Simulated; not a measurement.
**Au(111) / 4 layers Ag(111) / Au(111): conductance against the energy step**

Wanted: the least effort in the energy step that serves for the transmission of Au(111) / 4 layers Ag(111) / Au(111).

Program: an electronic-structure code. Level of theory: plane-wave DFT, PBE, PAW files; ballistic transport by layer matching (Landauer), zero bias. Results are calculated unless marked as measured.

## 1. Starting point

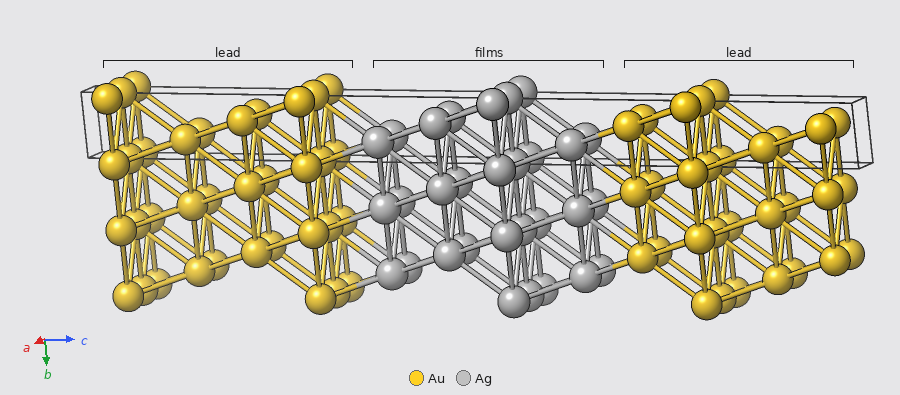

The cell as given, from the side, with the c axis across the page (gold yellow, silver light grey). 2×3×1 cells are drawn. Some periodic images of atoms are drawn too.

The cell holds 12 atoms: 8 Au and 4 Ag. Cell: a = 2.884 Å, b = 2.884 Å, c = 28.310 Å, α = 90.0°, β = 90.0°, γ = 120.0°. It derives from Au and Ag. Regions: lead, 8 atoms (8 Au); films, 4 atoms (4 Ag). The structure is stacked along c, and the current runs across the ab planes.

As a file:

```cif
data_structure
_symmetry_space_group_name_H-M 'P 1'
_symmetry_Int_Tables_number 1
_cell_length_a 2.8838
_cell_length_b 2.8838
_cell_length_c 28.3101
_cell_angle_alpha 90.000
_cell_angle_beta 90.000
_cell_angle_gamma 120.000
_cell_volume 203.89
loop_
_atom_site_label
_atom_site_type_symbol
_atom_site_fract_x
_atom_site_fract_y
_atom_site_fract_z
_atom_site_occupancy
Au1 Au 0.00000 0.00000 0.04159 1
Au2 Au 0.33333 0.66667 0.12476 1
Au3 Au 0.66667 0.33333 0.20793 1
Au4 Au 0.00000 0.00000 0.29110 1
Ag5 Ag 0.33333 0.66667 0.37451 1
Ag6 Ag 0.66667 0.33333 0.45817 1
Ag7 Ag 0.00000 0.00000 0.54183 1
Ag8 Ag 0.33333 0.66667 0.62549 1
Au9 Au 0.66667 0.33333 0.70890 1
Au10 Au 0.00000 0.00000 0.79207 1
Au11 Au 0.33333 0.66667 0.87524 1
Au12 Au 0.66667 0.33333 0.95841 1
```

## 2. Rung 1

This rung of a ladder sets the energy step to 0.038 eV. Energies from -0.27 to 0.27 eV in steps of 0.038 eV cover the slope of the Fermi function at 300 K, so the program can form a conductance.

Contents of input.yaml:

```yaml
crystal:
  lattice:
    - [2.8837582304, 0.0, 0.0]
    - [-1.4418791152, 2.4974078859, 0.0]
    - [0.0, 0.0, 28.3101314788]
  atoms:
    - { symbol: Au, position: [0.0, 0.0, 0.0415854433] }
    - { symbol: Au, position: [0.3333333333, 0.6666666667, 0.1247563299] }
    - { symbol: Au, position: [0.6666666667, 0.3333333333, 0.2079272165] }
    - { symbol: Au, position: [0.0, 0.0, 0.2910981032] }
    - { symbol: Ag, position: [0.3333333333, 0.6666666667, 0.3745126598] }
    - { symbol: Ag, position: [0.6666666667, 0.3333333333, 0.4581708866] }
    - { symbol: Ag, position: [0.0, 0.0, 0.5418291134] }
    - { symbol: Ag, position: [0.3333333333, 0.6666666667, 0.6254873402] }
    - { symbol: Au, position: [0.6666666667, 0.3333333333, 0.7089018968] }
    - { symbol: Au, position: [0.0, 0.0, 0.7920727835] }
    - { symbol: Au, position: [0.3333333333, 0.6666666667, 0.8752436701] }
    - { symbol: Au, position: [0.6666666667, 0.3333333333, 0.9584145567] }
kpoints:
  mp_grid: { grid: [13, 13, 1] }
hamiltonian:
  xc: pbe
scf:
  occupations: { method: fermi_dirac, width: 0.1 }
output:
  transmission:
    leads: [[0, 1]]
    kmesh: [20, 20]
    e_range: [-0.27, 0.27]
    de: 0.038
```

On the command line:

```console
> dft run input.yaml --threads 4 --pin off --max-ram 8192MiB --backend cpu --events-out ev --progress --plain --runs-dir out
```

Numbers of over 12 decimals in the logs are rounded to 6 here.

Output:

```text
Engine: dft, x86_64-unknown-linux-gnu
Pseudopotentials: kind: paw
Pseudopotential: Au, paw, valence charge 19, recommended cutoff 420 eV (normal), Au.paw
Pseudopotential: Ag, paw, valence charge 19, recommended cutoff 420 eV (normal), Ag.paw
Functional definition: PBE
  parameter kappa = 0.804
  parameter beta = 0.066725
  exchange = pbe_x(kappa = kappa, mu = beta*pi^2/3)
  correlation = pbe_c(beta = beta)
Crystal: 12 atoms, lattice volume = 203.887 Å³
Basis set: ecut = 420 eV, 3971 PW (Γ)
Bands: 137, of which v1, the nominal top of the filled ones, is band 114 counted from 1 (113 counted from 0)
Symmetry: 12 space group operations
Space group: P-3m1 (ITA 164), of the structure as read, at distance tolerance 5.9e-5 Å
k-points: 21 of 169
Non-local potential: Au, projectors of the file, l = 0: 3, l = 1: 2, l = 2: 2, l = 3: 1
Non-local potential: Ag, projectors of the file, l = 0: 3, l = 1: 2, l = 2: 2, l = 3: 1
PAW form: soft (Blöchl's): semilocal exchange-correlation on the pseudo side does not see the compensation charge
PAW one-centre angular grid: Au, 590 points (default); XC on 64 Gauss nodes
PAW one-centre angular grid: Ag, 590 points (default); XC on 64 Gauss nodes
Initial density: superposition of atomic densities (neutral atoms: chi_scale 0, normalization atom), corrected by the library's trained network
Initial wavefunctions: pseudopotential atomic-orbital guess
Functional: x = pbe(κ = 0.804, μ = 0.219515), c = pbe(β = 0.066725)
SCF iter   1: F=—  HF=-135556.737869 eV  |F-HF|=—  |Δ(HF+E_count)|=         —  Δρ=2.85e-3  dr2=1.37e0  ethr=1.77e-3  ⟨swp⟩=4.9  Hψ=8736  notcnv=0  defer=173
preconditioner: auto → Kerker (q_TF=auto, 2.780 Å⁻¹)  [metal: Δε(μ)=0.099 eV  Ē_g=10.954 eV  σ=0.100 eV  W_gap=0.24  n_scr=90 (ndim 8)  ℏωp=29.9 eV  f_vac=0.000  D(μ)=3.39/eV (n_scr^D=14)]
SCF iter   2: F=—  HF=-135556.736778 eV  |F-HF|=—  |Δ(HF+E_count)|=   1.09e-3  Δρ=1.72e-3  dr2=8.02e-1  ethr=5.99e-4  ⟨swp⟩=1.1  Hψ=3322  notcnv=0  defer=194
SCF iter   3: F=—  HF=-135556.725598 eV  |F-HF|=—  |Δ(HF+E_count)|=   1.12e-2  Δρ=8.66e-4  dr2=1.33e-1  ethr=3.52e-4  ⟨swp⟩=1.0  Hψ=2619  notcnv=0  defer=194
SCF iter   4: F=—  HF=-135556.722981 eV  |F-HF|=—  |Δ(HF+E_count)|=   2.62e-3  Δρ=4.09e-4  dr2=2.93e-3  ethr=5.84e-5  ⟨swp⟩=1.0  Hψ=2619  notcnv=0  defer=194
SCF iter   5: F=—  HF=-135556.723055 eV  |F-HF|=—  |Δ(HF+E_count)|=   7.41e-5  Δρ=1.39e-4  dr2=1.23e-4  ethr=1.29e-6  ⟨swp⟩=1.0  Hψ=2619  notcnv=0  defer=194
SCF iter   6: F=—  HF=-135556.723057 eV  |F-HF|=—  |Δ(HF+E_count)|=   1.88e-6  Δρ=3.45e-5  dr2=1.33e-5  ethr=5.41e-8  ⟨swp⟩=1.2  Hψ=2659  notcnv=0  defer=194
SCF iter   7: F=—  HF=-135556.723390 eV  |F-HF|=—  |Δ(HF+E_count)|=   3.32e-4  Δρ=1.12e-5  dr2=2.23e-6  ethr=5.82e-9  ⟨swp⟩=1.0  Hψ=2789  notcnv=0  defer=204
SCF iter   8: F=—  HF=-135556.723390 eV  |F-HF|=—  |Δ(HF+E_count)|=   1.22e-7  Δρ=4.69e-6  dr2=6.00e-7  ethr=9.78e-10  ⟨swp⟩=1.0  Hψ=2619  notcnv=0  defer=204
SCF iter   9: F=—  HF=-135556.723390 eV  |F-HF|=—  |Δ(HF+E_count)|=   3.35e-8  Δρ=2.40e-6  dr2=1.12e-7  ethr=2.63e-10  ⟨swp⟩=1.0  Hψ=2619  notcnv=0  defer=204
SCF iter  10: F=-135556.723390 eV  HF=-135556.723390 eV  |F-HF|=1.99e-8  |Δ(HF+E_count)|=   5.36e-9  Δρ=1.38e-6  dr2=2.12e-8  ethr=4.39e-11  ⟨swp⟩=9.2  Hψ=10153  notcnv=0
SCF 1 converged in 10 iterations: F = -135556.723390 eV  dr2 = 2.12e-8
  greatest PAW one-centre occupation: 1.000 electrons in one spin orbital (limit 2), on the Ag atom at site 6 (counted from 0), in its partial waves of l = 0
transmission: 183 of 1804 steps passed
transmission: 363 of 1804 steps passed
[...]
transmission: 1804 of 1804 steps passed
SCF converged after 10 iterations
Free energy (F): -135556.723390 eV
Harris-Foulkes:  -135556.723390 eV  (|F-HF|=1.99e-8)
Internal energy: -135556.615760 eV  (E = F + TS)
E sigma→0 (E₀):  -135556.669575 eV
Entropy (-TS):   -0.107630 eV (-8.969 meV/atom)
Fermi energy:    19.740671 eV
--- Per-component energies (eV) ---
  E_band       = -2573.841080
  E_kinetic    = 6952.386536
  E_local      = -22354.594020  (includes V_loc(G=0)·N_el)
  E_nonlocal   = 913.129302
  E_hartree    = 9798.987962
  E_xc         = -2566.605936
  E_vxc        = -3145.783531  (∫ρ·V_xc dr)
  E_paw        = -93261.154048  (= ΣΔE_a)
  E_vpaw       = -4536.964836  (= ΣTr[D̂ρ^β])
  E_aug_tail   = 0.013197  (compensation charges beyond the density's cutoff)
  E_ewald      = -35038.778754
  E_smearing   = -0.107630  (= −TS)
  E_closure    = -0.000000  (closes the sum)
  Σ components = -135556.723390   (vs F -135556.723390, Δ=0.00e0)
--- Band table (eV; the first three rows and the last of 21) ---
  k-point 0: bands = [... 110 lower, 16.8655, 17.1629, 17.1629, 17.4232, 17.4232, 17.5813, 17.5990, 17.6090, ... 19 higher]
  k-point 1: bands = [... 110 lower, 16.8837, 16.8963, 17.1690, 17.1808, 17.4370, 17.5346, 17.6214, 18.4295, ... 19 higher]
  k-point 2: bands = [... 110 lower, 16.9150, 17.1997, 17.3550, 17.4638, 17.6537, 17.7621, 18.2938, 19.3944, ... 19 higher]
  k-point 20: bands = [... 110 lower, 21.6009, 22.1650, 22.1883, 22.6659, 22.7172, 22.8100, 23.0623, 23.2729, ... 19 higher]
--- Transmission ---
  basis      : 61 plane waves across, 41 finite elements along
  points     : 44, standing for a mesh of 20 x 20
  filling    : by the input's occupations and mesh, since the crystals that have channels conduct as metals do. If one of these is a semiconductor, that mesh has misplaced its level
  energies   : 15 from -0.270000 to 0.262000 eV about the Fermi level, 0.038000 eV apart; the leads are filled to 0.000000 eV, and channels, transmission and decay are at -0.004000 eV
  crystal 0  : Au1, at the sites [0, 1], period 2.3546 Å, over 18.84 Å; its Hamiltonian steps by up to 2.0 meV
    offset         : up to 0.0000 Å between an atom of the period and one for which it stands
    filled         : 84.7 meV over the level at which it is neutral
    channels       : 8.025000e-1 a spin
    conductance    : 8.6364e14 S/m² at 300 K; may be off by some 0.0 % by where its bands' edges are placed, 6.9 % from the k-mesh, 0.0 % from the distance to neutral
    slowest decay  : 0.0510 /Å at (0.4500, 0.1000)
  junction   : crystal 0 to crystal 0, 0.70 to 26.65 Å
    transmission   : 7.645168e-1 a spin
    conductance    : 8.2007e14 S/m² at 300 K (8.8311e14 on every other point, 8.2011e14 on every other energy)
    error estimate : 0.0 % from the energy spacing and 0.0 % from band edges of the leads and from resonances (wavevectors taken as independent; lower de), 6.9 % from the k-mesh, 0.2 % from the steps of its leads' Hamiltonians or their offsets (lay more layers), 0.0 % from the distance to neutral
    resistance     : 6.1589e-5 Ω µm² beyond half of each lead's own
```

It took 26 s on 4 threads of Intel Xeon Platinum 8259CL at 2.50GHz (Skylake/Cascade Lake), shared host; peak memory 1.1 GiB; 86 s of CPU time.

This step gave:

```yaml
free_energy: -135556.7234 eV
energy_at_zero_smearing: -135556.6696 eV
fermi_energy: 19.74 eV
cell_area: 7.202 Å²
step_of_the_lead_s_potential: 2 meV
ballistic_conductance_of_the_lead: 8.64e14 S/m²
estimated_errors_of_the_lead_s_conductance: 0, 6.9, 0 % (band edges, k-mesh, distance from neutral)
lead_conductance_per_cell: 0.8028 G₀
conductance_of_the_junction: 8.20e14 S/m²
junction_conductance_per_cell: 0.7623 G₀
estimated_errors_of_the_junction_s_conductance: 0, 0, 6.9, 0.2, 0 % (energy step, band edges, k-mesh, leads' steps, distance from neutral)
area_resistance_that_the_stack_adds_contact_term_taken_off_spin_by_spin: 0.06159 fΩ m²
```

Per spin. Table of transmission, zone mean by energy, zero at the Fermi level:

```
energy (eV)  transmission, zone mean
     -0.270                    0.749
     -0.232                    0.753
     -0.194                    0.756
     -0.156                    0.759
     -0.118                    0.761
     -0.080                    0.762
     -0.042                    0.764
     -0.004                    0.765
      0.034                    0.755
      0.072                    0.759
      0.110                    0.760
      0.148                    0.759
      0.186                    0.758
      0.224                    0.757
      0.262                    0.752
```

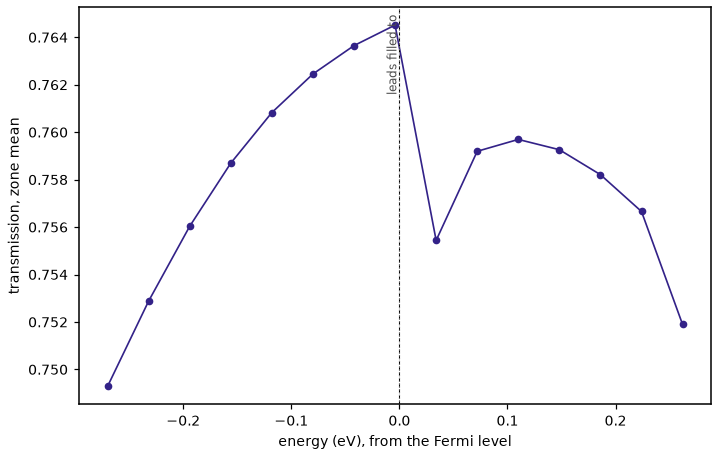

Transmission, zone mean, plotted against energy.

Per spin. The open channels, zone mean, lead stays at 0.803 for energy from -0.27 to 0.262 eV.

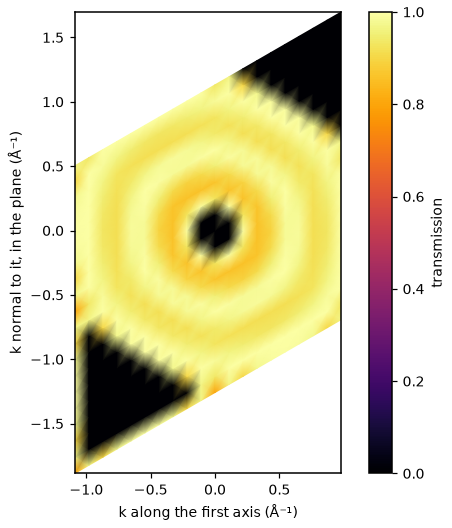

Transmission over k1 and k2. At -0.0040 eV from the Fermi level (the log's summary may quote the solved energy on the other side of it).

The lead's potential steps by 2 meV from period to period, small in itself. The program estimates the junction's conductance to 6.9 % from the k-mesh, 0 % from the leads' distance from neutral and 0.2 % from their steps.

By hand: 1/G − 1/G_lead = 1/0.8201 − 1/0.8636 = 0.0615 fΩ m² with G in 10¹⁵ S/m².

## 3. Rung 2

This rung of a ladder sets the energy step to 0.026 eV.

input.yaml: that of step 2 with these lines changed.

```diff
@@ -29,2 +29,2 @@
     e_range: [-0.27, 0.27]
-    de: 0.038
+    de: 0.026
```

Output:

```text
[...]
Crystal: 12 atoms, lattice volume = 203.887 Å³
Basis set: ecut = 420 eV, 3971 PW (Γ)
Bands: 137, of which v1, the nominal top of the filled ones, is band 114 counted from 1 (113 counted from 0)
Symmetry: 12 space group operations
[...]
k-points: 21 of 169
[...]
--- Transmission ---
  basis      : 61 plane waves across, 43 finite elements along
  points     : 44, standing for a mesh of 20 x 20
[...]
filled         : 84.7 meV over the level at which it is neutral
    channels       : 8.025000e-1 a spin
[...]
slowest decay  : 0.0561 /Å at (0.4500, 0.1000)
  junction   : crystal 0 to crystal 0, 0.70 to 26.65 Å
    transmission   : 7.643957e-1 a spin
[...]
resistance     : 6.1593e-5 Ω µm² beyond half of each lead's own
[key lines of the parts left out:]
SCF converged after 10 iterations
Free energy (F): -135556.723390 eV
Fermi energy:    19.740671 eV
```

Elapsed: 27 s, on 4 threads; peak memory 1.1 GiB.

Numbers from this step:

| Item | Value |
| --- | --- |
| lead conductance per cell | 0.8027 G₀ |
| junction conductance per cell | 0.7622 G₀ |
| estimated errors of the junction's conductance | 0, 0, 6.9, 0.1, 0.1 % (energy step, band edges, k-mesh, leads' steps, distance from neutral) |

Per spin. The transmission, zone mean by energy, zero at the Fermi level:

| energy (eV) | transmission, zone mean |
| --- | --- |
| -0.270 | 0.749 |
| -0.244 | 0.752 |
| -0.218 | 0.754 |
| -0.192 | 0.756 |
| -0.166 | 0.758 |
| -0.140 | 0.760 |
| -0.114 | 0.761 |
| -0.088 | 0.762 |
| -0.062 | 0.763 |
| -0.036 | 0.764 |
| -0.010 | 0.764 |
| 0.016 | 0.765 |
| 0.042 | 0.757 |
| 0.068 | 0.759 |
| 0.094 | 0.760 |
| 0.120 | 0.760 |
| 0.146 | 0.759 |
| 0.172 | 0.759 |
| 0.198 | 0.758 |
| 0.224 | 0.757 |
| 0.250 | 0.755 |

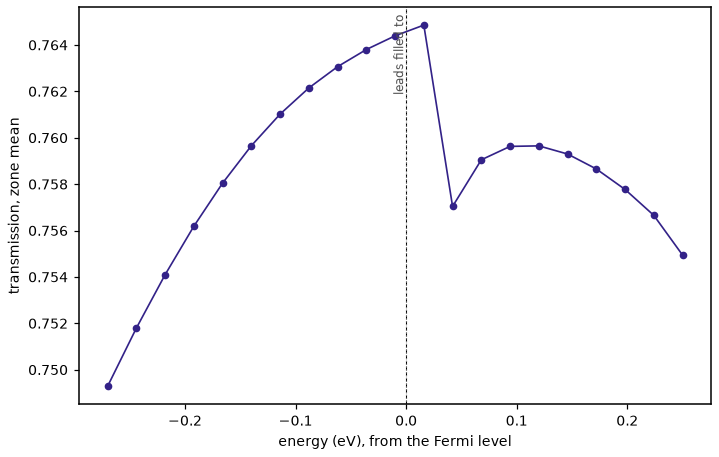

Transmission, zone mean against energy.

The conductance of the junction is 8.2e14 S/m², 0.0085 % under the 8.2e14 S/m² of the last finished run, within the error estimates, leads' steps apart, of 6.9 and 6.9 %.

## 4. Rung 3

This rung of a ladder sets the energy step to 0.013 eV.

input.yaml: that of step 3 with these lines changed.

```diff
@@ -29,2 +29,2 @@
     e_range: [-0.27, 0.27]
-    de: 0.026
+    de: 0.013
```

Output:

```text
[...]
Crystal: 12 atoms, lattice volume = 203.887 Å³
Basis set: ecut = 420 eV, 3971 PW (Γ)
Bands: 137, of which v1, the nominal top of the filled ones, is band 114 counted from 1 (113 counted from 0)
Symmetry: 12 space group operations
[...]
k-points: 21 of 169
[...]
--- Transmission ---
  basis      : 61 plane waves across, 43 finite elements along
  points     : 44, standing for a mesh of 20 x 20
[...]
filled         : 84.7 meV over the level at which it is neutral
    channels       : 8.025000e-1 a spin
[...]
slowest decay  : 0.0441 /Å at (0.4500, 0.1000)
  junction   : crystal 0 to crystal 0, 0.70 to 26.65 Å
    transmission   : 7.646428e-1 a spin
[...]
resistance     : 6.1593e-5 Ω µm² beyond half of each lead's own
[key lines of the parts left out:]
SCF converged after 10 iterations
Free energy (F): -135556.723390 eV
Fermi energy:    19.740671 eV
```

It took 39 s on 4 threads; peak memory 1.1 GiB; 2.5 min of CPU time.

This step gave:

- estimated errors of the junction's conductance: 0, 0, 6.9, 0.2, 0.1 % (energy step, band edges, k-mesh, leads' steps, distance from neutral)

The conductance of the junction is 8.2e14 S/m², 0 % under the 8.2e14 S/m² of the last finished run, within the error estimates, leads' steps apart, of 6.9 and 6.9 %.

(Continued in part 2 of 2.)

[Logs are printed without paths, hosts, clocks, repeated set-up lines and the standing remarks that a program may print on its own settings, such as how far it seeks lower states.]

[Hosts, paths, dates, database ids (printed as entryN), source tags and the programs' standing remarks are cut or masked in the printed files.]
